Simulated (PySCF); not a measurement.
Input file:

```
{"job": {"kind": "sp", "xc": "PBE0", "basis": "ma-def2-TZVP", "d3": "d3bj", "grid": 2}, "charge": -1, "multiplicity": 1}
C     -0.532812    -0.046542    -0.018048
P      0.996194    -0.766693     0.007326
H     -1.484347    -0.612240     0.015667
H     -0.700689     1.047009    -0.070646
```

Run with:

```sh
OMP_NUM_THREADS=1 python redox_run.py task.json out
```

Geometry: PBE0-D3(BJ)/ma-def2-SVP.

All numbers below come from DFT single point, gas phase, functional PBE0 in PySCF.

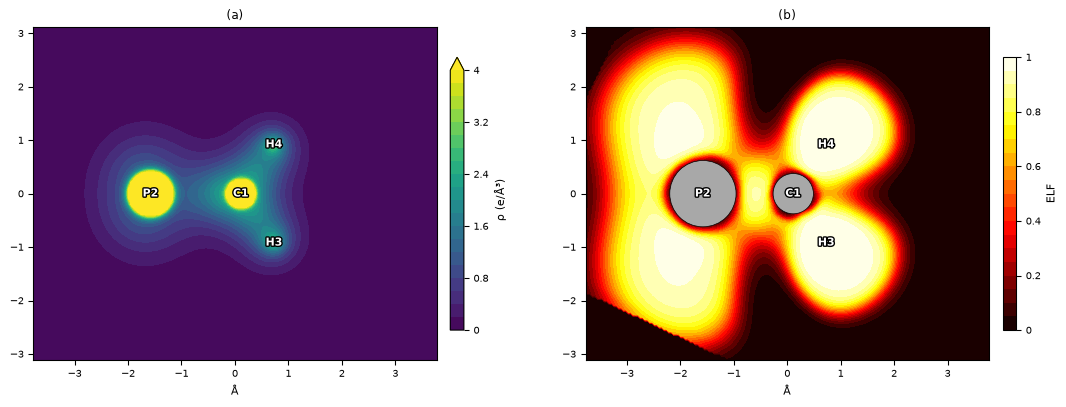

CH2P (SMILES C=[P-]) (charge −1). (a) total electron density; (b) electron localisation function on the molecular plane. Grey discs cover the atomic cores in the ELF map.

Describe what can be read from this map.

Answer. Atoms in the plane: C, P and H.
C–P (1.69 Å): ρ at the midpoint is about 1.3 e/Å³; the ELF peaks at about 0.90 between the atoms, as expected for localised, covalent bonding.
C–H (1.11 Å): ρ at the midpoint is about 1.9 e/Å³; the ELF climbs to about 1 towards the hydrogen, as it does in any bond to H: an ordinary covalent bond to hydrogen.
The ELF also peaks beside P2, away from the bonds: lone-pair regions.

Time and hardware: the PySCF run behind this (4 atoms in its input) took 1.3 s on one thread of Arm Neoverse V2, with a peak memory of 0.38 GiB. The host was shared, so the time is rough.
